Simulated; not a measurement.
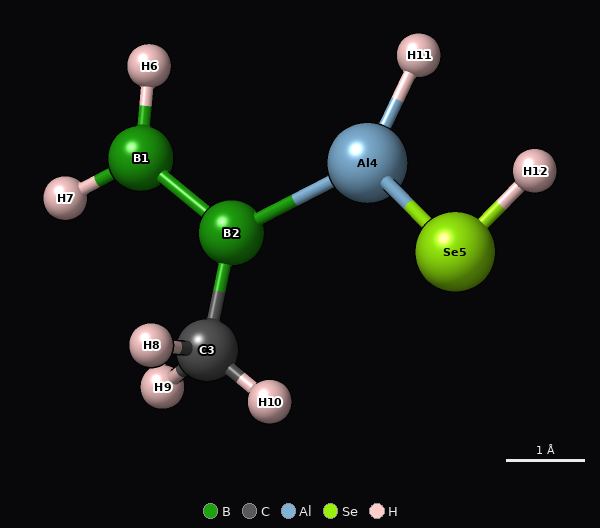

**Figure 1.** The input geometry (ball-and-stick view, seen at a tilt; atoms are numbered from 1 in the order of the input). Sticks mark near contacts.

**CH₇AlB₂Se: molecular dynamics (part 1 of 2)**

CH₇AlB₂Se, computed with RKS B3LYP/def2-SVP.

It belongs to a series of runs on one base structure; here: dynamics from the highest image of the converged band. Figures and captions count atoms from 1; the log counts them from 0 in places.

**Input**
```yaml
crystal:
  periodic: [false, false, false]
  atoms:
    - { symbol: B, position_ang: [0.385861, 0.825478, 2.042521] }
    - { symbol: B, position_ang: [-0.0984, 0.339373, 0.421871] }
    - { symbol: C, position_ang: [-1.571846, 0.626284, -0.012318] }
    - { symbol: Al, position_ang: [1.263546, -0.710704, -0.883695] }
    - { symbol: Se, position_ang: [0.387462, -1.902896, -2.708052] }
    - { symbol: H, position_ang: [1.479499, 0.597539, 2.508567] }
    - { symbol: H, position_ang: [-0.375834, 1.431956, 2.766398] }
    - { symbol: H, position_ang: [-2.095537, -0.22599, 0.491162] }
    - { symbol: H, position_ang: [-2.027732, 1.526128, 0.436155] }
    - { symbol: H, position_ang: [-1.833157, 0.554472, -1.079205] }
    - { symbol: H, position_ang: [2.850184, -0.764006, -0.774313] }
    - { symbol: H, position_ang: [1.712856, -2.352732, -3.174893] }
basis:
  gaussian: { orbitals: def2-SVP }
hamiltonian:
  xc: b3lyp
md:
  timestep: 0.5
  n_steps: 109
  ensemble: nve
  temperature: 300.0
  initial_velocities: maxwell_boltzmann
  seed: 3970
```

Launched with:
```bash
dft run input.yaml --threads 2 --pin off --max-ram 3072MiB --backend cpu --events-out ev --progress --plain --runs-dir out
```

**Log**
```
Engine: dft, aarch64-unknown-linux-gnu
Functional definition: B3LYP
  parameter a0 = 0.2
  parameter ax = 0.72
  parameter ac = 0.81
  exchange = (1 - a0 - ax)*slater_x + ax*b88_x + a0*exact_x
  correlation = (1 - ac)*vwn_rpa_c + ac*lyp_c
1384 factors; integrals over basis functions are off by at most 3.5e-4 eV
mean field evaluation 1: about -74433.2630 eV, gradient 4.6e1 eV
mean field evaluation 2: about -74430.9162 eV, gradient 5.3e1 eV
mean field evaluation 4: about -74439.0625 eV, gradient 1.2e0 eV
mean field evaluation 8: about -74439.0896 eV, gradient 4.7e-2 eV
mean field evaluation 16: about -74439.0896 eV, gradient 3.8e-5 eV
mean field -74439.08964244 eV, -2735.5860877324 hartree, gradient 3.8e-5 eV, S^2 0.000000; 0 other end points of the search recorded, 0 dependent functions left out
the calculation of the forces begins
reference -74439.08993828 eV, -2735.5860986043 hartree; 35, 35 occupied and 92, 92 virtual orbitals, 1384 factors
md step     0: t =     0.00 fs  T =   300.0 K  F+E_penalty+E_count = -74439.08964244 eV  E_kin = 0.387780 eV  conserved = -74438.70186244 eV  (26 SCF iters)
these checks for a lower state are left out or cut short: starts, cluster_reference, orbital_swaps, neighbouring_geometries, increment
1384 factors; integrals over basis functions are off by at most 3.5e-4 eV
mean field -74439.08259546 eV, -2735.5858287608 hartree, gradient 1.3e-5 eV, S^2 0.000000; 0 other end points of the search recorded, 0 dependent functions left out
the calculation of the forces begins
reference -74439.08289128 eV, -2735.5858396318 hartree; 35, 35 occupied and 92, 92 virtual orbitals, 1384 factors
md step     1: t =     0.50 fs  T =   294.6 K  F+E_penalty+E_count = -74439.08259546 eV  E_kin = 0.380851 eV  conserved = -74438.70174440 eV  (31 SCF iters)
[... from here on the SCF iterations and repeated set-up lines of each step are left out, up to the last step ...]
md step     2: t =     1.00 fs  T =   281.1 K  F+E_penalty+E_count = -74439.06485534 eV  E_kin = 0.363396 eV  conserved = -74438.70145970 eV  (31 SCF iters)
md step     3: t =     1.50 fs  T =   262.9 K  F+E_penalty+E_count = -74439.04087358 eV  E_kin = 0.339775 eV  conserved = -74438.70109835 eV  (31 SCF iters)
md step     4: t =     2.00 fs  T =   244.2 K  F+E_penalty+E_count = -74439.01634923 eV  E_kin = 0.315593 eV  conserved = -74438.70075595 eV  (33 SCF iters)
md step     5: t =     2.50 fs  T =   229.2 K  F+E_penalty+E_count = -74438.99671443 eV  E_kin = 0.296202 eV  conserved = -74438.70051203 eV  (33 SCF iters)
md step     6: t =     3.00 fs  T =   220.8 K  F+E_penalty+E_count = -74438.98586504 eV  E_kin = 0.285451 eV  conserved = -74438.70041443 eV  (32 SCF iters)
md step     7: t =     3.50 fs  T =   220.4 K  F+E_penalty+E_count = -74438.98538305 eV  E_kin = 0.284909 eV  conserved = -74438.70047394 eV  (25 SCF iters)
md step     8: t =     4.00 fs  T =   227.2 K  F+E_penalty+E_count = -74438.99435077 eV  E_kin = 0.293684 eV  conserved = -74438.70066725 eV  (33 SCF iters)
md step     9: t =     4.50 fs  T =   238.9 K  F+E_penalty+E_count = -74439.00971314 eV  E_kin = 0.308767 eV  conserved = -74438.70094645 eV  (32 SCF iters)
md step    10: t =     5.00 fs  T =   252.0 K  F+E_penalty+E_count = -74439.02704514 eV  E_kin = 0.325796 eV  conserved = -74438.70124902 eV  (33 SCF iters)
md step    11: t =     5.50 fs  T =   263.1 K  F+E_penalty+E_count = -74439.04156462 eV  E_kin = 0.340059 eV  conserved = -74438.70150528 eV  (33 SCF iters)
md step    12: t =     6.00 fs  T =   268.9 K  F+E_penalty+E_count = -74439.04925756 eV  E_kin = 0.347612 eV  conserved = -74438.70164576 eV  (33 SCF iters)
md step    13: t =     6.50 fs  T =   268.0 K  F+E_penalty+E_count = -74439.04797598 eV  E_kin = 0.346361 eV  conserved = -74438.70161519 eV  (33 SCF iters)
md step    14: t =     7.00 fs  T =   260.6 K  F+E_penalty+E_count = -74439.03827661 eV  E_kin = 0.336881 eV  conserved = -74438.70139550 eV  (33 SCF iters)
md step    15: t =     7.50 fs  T =   249.6 K  F+E_penalty+E_count = -74439.02364028 eV  E_kin = 0.322607 eV  conserved = -74438.70103290 eV  (32 SCF iters)
md step    16: t =     8.00 fs  T =   239.1 K  F+E_penalty+E_count = -74439.00969572 eV  E_kin = 0.309050 eV  conserved = -74438.70064540 eV  (26 SCF iters)
md step    17: t =     8.50 fs  T =   233.6 K  F+E_penalty+E_count = -74439.00238034 eV  E_kin = 0.301993 eV  conserved = -74438.70038756 eV  (33 SCF iters)
md step    18: t =     9.00 fs  T =   236.1 K  F+E_penalty+E_count = -74439.00559892 eV  E_kin = 0.305223 eV  conserved = -74438.70037571 eV  (33 SCF iters)
md step    19: t =     9.50 fs  T =   246.7 K  F+E_penalty+E_count = -74439.01949654 eV  E_kin = 0.318879 eV  conserved = -74438.70061736 eV  (33 SCF iters)
md step    20: t =    10.00 fs  T =   262.5 K  F+E_penalty+E_count = -74439.04036153 eV  E_kin = 0.339359 eV  conserved = -74438.70100203 eV  (33 SCF iters)
md step    21: t =    10.50 fs  T =   279.2 K  F+E_penalty+E_count = -74439.06227773 eV  E_kin = 0.360912 eV  conserved = -74438.70136549 eV  (31 SCF iters)
md step    22: t =    11.00 fs  T =   292.5 K  F+E_penalty+E_count = -74439.07960083 eV  E_kin = 0.378025 eV  conserved = -74438.70157610 eV  (31 SCF iters)
md step    23: t =    11.50 fs  T =   299.7 K  F+E_penalty+E_count = -74439.08898454 eV  E_kin = 0.387398 eV  conserved = -74438.70158608 eV  (32 SCF iters)
md step    24: t =    12.00 fs  T =   300.7 K  F+E_penalty+E_count = -74439.09016687 eV  E_kin = 0.388737 eV  conserved = -74438.70142949 eV  (32 SCF iters)
md step    25: t =    12.50 fs  T =   297.3 K  F+E_penalty+E_count = -74439.08550607 eV  E_kin = 0.384319 eV  conserved = -74438.70118728 eV  (31 SCF iters)
md step    26: t =    13.00 fs  T =   292.3 K  F+E_penalty+E_count = -74439.07877191 eV  E_kin = 0.377827 eV  conserved = -74438.70094520 eV  (32 SCF iters)
md step    27: t =    13.50 fs  T =   288.6 K  F+E_penalty+E_count = -74439.07381335 eV  E_kin = 0.373047 eV  conserved = -74438.70076678 eV  (32 SCF iters)
md step    28: t =    14.00 fs  T =   288.5 K  F+E_penalty+E_count = -74439.07354869 eV  E_kin = 0.372868 eV  conserved = -74438.70068102 eV  (32 SCF iters)
md step    29: t =    14.50 fs  T =   293.0 K  F+E_penalty+E_count = -74439.07947155 eV  E_kin = 0.378784 eV  conserved = -74438.70068740 eV  (32 SCF iters)
md step    30: t =    15.00 fs  T =   302.4 K  F+E_penalty+E_count = -74439.09162042 eV  E_kin = 0.390852 eV  conserved = -74438.70076833 eV  (31 SCF iters)
md step    31: t =    15.50 fs  T =   315.6 K  F+E_penalty+E_count = -74439.10882976 eV  E_kin = 0.407928 eV  conserved = -74438.70090173 eV  (31 SCF iters)
md step    32: t =    16.00 fs  T =   331.1 K  F+E_penalty+E_count = -74439.12908095 eV  E_kin = 0.428015 eV  conserved = -74438.70106549 eV  (31 SCF iters)
md step    33: t =    16.50 fs  T =   347.1 K  F+E_penalty+E_count = -74439.14987826 eV  E_kin = 0.448644 eV  conserved = -74438.70123381 eV  (27 SCF iters)
md step    34: t =    17.00 fs  T =   361.5 K  F+E_penalty+E_count = -74439.16869309 eV  E_kin = 0.467323 eV  conserved = -74438.70137031 eV  (32 SCF iters)
md step    35: t =    17.50 fs  T =   373.0 K  F+E_penalty+E_count = -74439.18356171 eV  E_kin = 0.482135 eV  conserved = -74438.70142664 eV  (32 SCF iters)
md step    36: t =    18.00 fs  T =   381.0 K  F+E_penalty+E_count = -74439.19382898 eV  E_kin = 0.492472 eV  conserved = -74438.70135681 eV  (32 SCF iters)
md step    37: t =    18.50 fs  T =   386.6 K  F+E_penalty+E_count = -74439.20080806 eV  E_kin = 0.499660 eV  conserved = -74438.70114767 eV  (32 SCF iters)
md step    38: t =    19.00 fs  T =   392.3 K  F+E_penalty+E_count = -74439.20789347 eV  E_kin = 0.507039 eV  conserved = -74438.70085423 eV  (31 SCF iters)
md step    39: t =    19.50 fs  T =   401.6 K  F+E_penalty+E_count = -74439.21964822 eV  E_kin = 0.519045 eV  conserved = -74438.70060338 eV  (31 SCF iters)
md step    40: t =    20.00 fs  T =   417.2 K  F+E_penalty+E_count = -74439.23985423 eV  E_kin = 0.539313 eV  conserved = -74438.70054106 eV  (31 SCF iters)
md step    41: t =    20.50 fs  T =   439.9 K  F+E_penalty+E_count = -74439.26934957 eV  E_kin = 0.568612 eV  conserved = -74438.70073736 eV  (31 SCF iters)
md step    42: t =    21.00 fs  T =   467.2 K  F+E_penalty+E_count = -74439.30502748 eV  E_kin = 0.603902 eV  conserved = -74438.70112596 eV  (31 SCF iters)
md step    43: t =    21.50 fs  T =   494.6 K  F+E_penalty+E_count = -74439.34086455 eV  E_kin = 0.639330 eV  conserved = -74438.70153477 eV  (31 SCF iters)
md step    44: t =    22.00 fs  T =   517.3 K  F+E_penalty+E_count = -74439.37050572 eV  E_kin = 0.668716 eV  conserved = -74438.70178966 eV  (31 SCF iters)
md step    45: t =    22.50 fs  T =   532.3 K  F+E_penalty+E_count = -74439.38990668 eV  E_kin = 0.688102 eV  conserved = -74438.70180489 eV  (31 SCF iters)
md step    46: t =    23.00 fs  T =   539.3 K  F+E_penalty+E_count = -74439.39869355 eV  E_kin = 0.697089 eV  conserved = -74438.70160421 eV  (30 SCF iters)
md step    47: t =    23.50 fs  T =   540.4 K  F+E_penalty+E_count = -74439.39987047 eV  E_kin = 0.698585 eV  conserved = -74438.70128498 eV  (30 SCF iters)
md step    48: t =    24.00 fs  T =   539.5 K  F+E_penalty+E_count = -74439.39837199 eV  E_kin = 0.697408 eV  conserved = -74438.70096380 eV  (30 SCF iters)
md step    49: t =    24.50 fs  T =   540.4 K  F+E_penalty+E_count = -74439.39926888 eV  E_kin = 0.698535 eV  conserved = -74438.70073357 eV  (30 SCF iters)
md step    50: t =    25.00 fs  T =   545.9 K  F+E_penalty+E_count = -74439.40629225 eV  E_kin = 0.705648 eV  conserved = -74438.70064409 eV  (30 SCF iters)
md step    51: t =    25.50 fs  T =   557.3 K  F+E_penalty+E_count = -74439.42101262 eV  E_kin = 0.720312 eV  conserved = -74438.70070073 eV  (28 SCF iters)
md step    52: t =    26.00 fs  T =   573.9 K  F+E_penalty+E_count = -74439.44270657 eV  E_kin = 0.741829 eV  conserved = -74438.70087719 eV  (30 SCF iters)
md step    53: t =    26.50 fs  T =   593.8 K  F+E_penalty+E_count = -74439.46873959 eV  E_kin = 0.767609 eV  conserved = -74438.70113033 eV  (29 SCF iters)
md step    54: t =    27.00 fs  T =   614.1 K  F+E_penalty+E_count = -74439.49524451 eV  E_kin = 0.793835 eV  conserved = -74438.70140989 eV  (30 SCF iters)
md step    55: t =    27.50 fs  T =   631.5 K  F+E_penalty+E_count = -74439.51794045 eV  E_kin = 0.816280 eV  conserved = -74438.70166031 eV  (29 SCF iters)
md step    56: t =    28.00 fs  T =   643.1 K  F+E_penalty+E_count = -74439.53303716 eV  E_kin = 0.831215 eV  conserved = -74438.70182225 eV  (29 SCF iters)
md step    57: t =    28.50 fs  T =   647.0 K  F+E_penalty+E_count = -74439.53819268 eV  E_kin = 0.836356 eV  conserved = -74438.70183708 eV  (30 SCF iters)
md step    58: t =    29.00 fs  T =   643.5 K  F+E_penalty+E_count = -74439.53341356 eV  E_kin = 0.831747 eV  conserved = -74438.70166659 eV  (29 SCF iters)
md step    59: t =    29.50 fs  T =   634.6 K  F+E_penalty+E_count = -74439.52158942 eV  E_kin = 0.820265 eV  conserved = -74438.70132480 eV  (30 SCF iters)
md step    60: t =    30.00 fs  T =   624.5 K  F+E_penalty+E_count = -74439.50819135 eV  E_kin = 0.807286 eV  conserved = -74438.70090522 eV  (29 SCF iters)
md step    61: t =    30.50 fs  T =   618.3 K  F+E_penalty+E_count = -74439.49976578 eV  E_kin = 0.799195 eV  conserved = -74438.70057123 eV  (30 SCF iters)
md step    62: t =    31.00 fs  T =   619.6 K  F+E_penalty+E_count = -74439.50142800 eV  E_kin = 0.800942 eV  conserved = -74438.70048641 eV  (30 SCF iters)
md step    63: t =    31.50 fs  T =   629.5 K  F+E_penalty+E_count = -74439.51441968 eV  E_kin = 0.813705 eV  conserved = -74438.70071473 eV  (29 SCF iters)
md step    64: t =    32.00 fs  T =   645.2 K  F+E_penalty+E_count = -74439.53519059 eV  E_kin = 0.834025 eV  conserved = -74438.70116591 eV  (30 SCF iters)
md step    65: t =    32.50 fs  T =   661.5 K  F+E_penalty+E_count = -74439.55675925 eV  E_kin = 0.855115 eV  conserved = -74438.70164452 eV  (30 SCF iters)
md step    66: t =    33.00 fs  T =   672.8 K  F+E_penalty+E_count = -74439.57165074 eV  E_kin = 0.869690 eV  conserved = -74438.70196057 eV  (30 SCF iters)
md step    67: t =    33.50 fs  T =   675.2 K  F+E_penalty+E_count = -74439.57479155 eV  E_kin = 0.872773 eV  conserved = -74438.70201892 eV  (30 SCF iters)
md step    68: t =    34.00 fs  T =   667.8 K  F+E_penalty+E_count = -74439.56502881 eV  E_kin = 0.863192 eV  conserved = -74438.70183645 eV  (30 SCF iters)
md step    69: t =    34.50 fs  T =   652.5 K  F+E_penalty+E_count = -74439.54495366 eV  E_kin = 0.843448 eV  conserved = -74438.70150586 eV  (30 SCF iters)
md step    70: t =    35.00 fs  T =   633.1 K  F+E_penalty+E_count = -74439.51953017 eV  E_kin = 0.818386 eV  conserved = -74438.70114408 eV  (28 SCF iters)
md step    71: t =    35.50 fs  T =   613.8 K  F+E_penalty+E_count = -74439.49430168 eV  E_kin = 0.793450 eV  conserved = -74438.70085125 eV  (31 SCF iters)
md step    72: t =    36.00 fs  T =   598.1 K  F+E_penalty+E_count = -74439.47381833 eV  E_kin = 0.773130 eV  conserved = -74438.70068813 eV  (31 SCF iters)
md step    73: t =    36.50 fs  T =   587.9 K  F+E_penalty+E_count = -74439.46065505 eV  E_kin = 0.759983 eV  conserved = -74438.70067162 eV  (31 SCF iters)
md step    74: t =    37.00 fs  T =   583.6 K  F+E_penalty+E_count = -74439.45510801 eV  E_kin = 0.754324 eV  conserved = -74438.70078382 eV  (31 SCF iters)
md step    75: t =    37.50 fs  T =   583.7 K  F+E_penalty+E_count = -74439.45544616 eV  E_kin = 0.754459 eV  conserved = -74438.70098713 eV  (31 SCF iters)
md step    76: t =    38.00 fs  T =   585.8 K  F+E_penalty+E_count = -74439.45850132 eV  E_kin = 0.757267 eV  conserved = -74438.70123480 eV  (31 SCF iters)
md step    77: t =    38.50 fs  T =   587.2 K  F+E_penalty+E_count = -74439.46042663 eV  E_kin = 0.758952 eV  conserved = -74438.70147490 eV  (31 SCF iters)
md step    78: t =    39.00 fs  T =   584.8 K  F+E_penalty+E_count = -74439.45755421 eV  E_kin = 0.755905 eV  conserved = -74438.70164881 eV  (31 SCF iters)
md step    79: t =    39.50 fs  T =   576.9 K  F+E_penalty+E_count = -74439.44734712 eV  E_kin = 0.745653 eV  conserved = -74438.70169423 eV  (31 SCF iters)
md step    80: t =    40.00 fs  T =   563.1 K  F+E_penalty+E_count = -74439.42936323 eV  E_kin = 0.727799 eV  conserved = -74438.70156424 eV  (31 SCF iters)
md step    81: t =    40.50 fs  T =   545.1 K  F+E_penalty+E_count = -74439.40592345 eV  E_kin = 0.704660 eV  conserved = -74438.70126307 eV  (31 SCF iters)
md step    82: t =    41.00 fs  T =   526.9 K  F+E_penalty+E_count = -74439.38194769 eV  E_kin = 0.681068 eV  conserved = -74438.70087999 eV  (31 SCF iters)
md step    83: t =    41.50 fs  T =   512.9 K  F+E_penalty+E_count = -74439.36350114 eV  E_kin = 0.662921 eV  conserved = -74438.70058027 eV  (31 SCF iters)
md step    84: t =    42.00 fs  T =   506.5 K  F+E_penalty+E_count = -74439.35525628 eV  E_kin = 0.654730 eV  conserved = -74438.70052621 eV  (31 SCF iters)
md step    85: t =    42.50 fs  T =   508.5 K  F+E_penalty+E_count = -74439.35806732 eV  E_kin = 0.657299 eV  conserved = -74438.70076834 eV  (31 SCF iters)
md step    86: t =    43.00 fs  T =   516.0 K  F+E_penalty+E_count = -74439.36823468 eV  E_kin = 0.667035 eV  conserved = -74438.70119957 eV  (31 SCF iters)
md step    87: t =    43.50 fs  T =   524.1 K  F+E_penalty+E_count = -74439.37910854 eV  E_kin = 0.677488 eV  conserved = -74438.70162043 eV  (30 SCF iters)
md step    88: t =    44.00 fs  T =   527.8 K  F+E_penalty+E_count = -74439.38409200 eV  E_kin = 0.682234 eV  conserved = -74438.70185779 eV  (30 SCF iters)
md step    89: t =    44.50 fs  T =   524.1 K  F+E_penalty+E_count = -74439.37930940 eV  E_kin = 0.677467 eV  conserved = -74438.70184244 eV  (28 SCF iters)
md step    90: t =    45.00 fs  T =   513.0 K  F+E_penalty+E_count = -74439.36474659 eV  E_kin = 0.663134 eV  conserved = -74438.70161229 eV  (30 SCF iters)
md step    91: t =    45.50 fs  T =   497.0 K  F+E_penalty+E_count = -74439.34374891 eV  E_kin = 0.642479 eV  conserved = -74438.70127033 eV  (30 SCF iters)
md step    92: t =    46.00 fs  T =   480.1 K  F+E_penalty+E_count = -74439.32146959 eV  E_kin = 0.620533 eV  conserved = -74438.70093675 eV  (30 SCF iters)
md step    93: t =    46.50 fs  T =   466.0 K  F+E_penalty+E_count = -74439.30300600 eV  E_kin = 0.602295 eV  conserved = -74438.70071083 eV  (30 SCF iters)
md step    94: t =    47.00 fs  T =   457.4 K  F+E_penalty+E_count = -74439.29183172 eV  E_kin = 0.591185 eV  conserved = -74438.70064658 eV  (30 SCF iters)
md step    95: t =    47.50 fs  T =   455.0 K  F+E_penalty+E_count = -74439.28892366 eV  E_kin = 0.588180 eV  conserved = -74438.70074388 eV  (30 SCF iters)
md step    96: t =    48.00 fs  T =   457.8 K  F+E_penalty+E_count = -74439.29272537 eV  E_kin = 0.591766 eV  conserved = -74438.70095977 eV  (30 SCF iters)
md step    97: t =    48.50 fs  T =   463.1 K  F+E_penalty+E_count = -74439.29979371 eV  E_kin = 0.598563 eV  conserved = -74438.70123035 eV  (30 SCF iters)
md step    98: t =    49.00 fs  T =   467.5 K  F+E_penalty+E_count = -74439.30579952 eV  E_kin = 0.604308 eV  conserved = -74438.70149136 eV  (31 SCF iters)
md step    99: t =    49.50 fs  T =   468.0 K  F+E_penalty+E_count = -74439.30657383 eV  E_kin = 0.604889 eV  conserved = -74438.70168492 eV  (31 SCF iters)
md step   100: t =    50.00 fs  T =   462.1 K  F+E_penalty+E_count = -74439.29906645 eV  E_kin = 0.597308 eV  conserved = -74438.70175831 eV  (31 SCF iters)
md step   101: t =    50.50 fs  T =   449.1 K  F+E_penalty+E_count = -74439.28220342 eV  E_kin = 0.580537 eV  conserved = -74438.70166668 eV  (31 SCF iters)
md step   102: t =    51.00 fs  T =   430.3 K  F+E_penalty+E_count = -74439.25756316 eV  E_kin = 0.556170 eV  conserved = -74438.70139361 eV  (31 SCF iters)
md step   103: t =    51.50 fs  T =   408.9 K  F+E_penalty+E_count = -74439.22954992 eV  E_kin = 0.528564 eV  conserved = -74438.70098578 eV  (31 SCF iters)
md step   104: t =    52.00 fs  T =   389.9 K  F+E_penalty+E_count = -74439.20457459 eV  E_kin = 0.504002 eV  conserved = -74438.70057238 eV  (31 SCF iters)
md step   105: t =    52.50 fs  T =   378.1 K  F+E_penalty+E_count = -74439.18901220 eV  E_kin = 0.488680 eV  conserved = -74438.70033198 eV  (31 SCF iters)
md step   106: t =    53.00 fs  T =   376.1 K  F+E_penalty+E_count = -74439.18649852 eV  E_kin = 0.486101 eV  conserved = -74438.70039786 eV  (31 SCF iters)
md step   107: t =    53.50 fs  T =   383.1 K  F+E_penalty+E_count = -74439.19596238 eV  E_kin = 0.495197 eV  conserved = -74438.70076520 eV  (30 SCF iters)
md step   108: t =    54.00 fs  T =   394.9 K  F+E_penalty+E_count = -74439.21173066 eV  E_kin = 0.510450 eV  conserved = -74438.70128085 eV  (27 SCF iters)
these checks for a lower state are left out or cut short: starts, cluster_reference, orbital_swaps, neighbouring_geometries, increment
1384 factors; integrals over basis functions are off by at most 8.2e-4 eV
mean field -74439.22584090 eV, -2735.5910929335 hartree, gradient 1.8e-5 eV, S^2 0.000000; 0 other end points of the search recorded, 0 dependent functions left out
the calculation of the forces begins
reference -74439.22614076 eV, -2735.5911039531 hartree; 35, 35 occupied and 92, 92 virtual orbitals, 1384 factors
1384 factors; integrals over basis functions are off by at most 8.2e-4 eV
mean field evaluation 896: about -74439.2258 eV, gradient 4.6e-4 eV
mean field -74439.22584090 eV, -2735.5910929335 hartree, gradient 1.8e-5 eV, S^2 0.000000; 1 other end points of the search recorded, 0 dependent functions left out
the calculation of the forces begins
reference -74439.22614076 eV, -2735.5911039531 hartree; 35, 35 occupied and 92, 92 virtual orbitals, 1384 factors
md step   109: t =    54.50 fs  T =   405.5 K  F+E_penalty+E_count = -74439.22584090 eV  E_kin = 0.524111 eV  conserved = -74438.70172951 eV  (28 SCF iters)
```

Cost: the B3LYP/def2-SVP dynamics run behind this (12 atoms in its input) took 8.5 min (wall time) on 2 threads of Arm Neoverse V1, with a peak memory of 0.33 GiB. The host was shared, and the program was a development build.
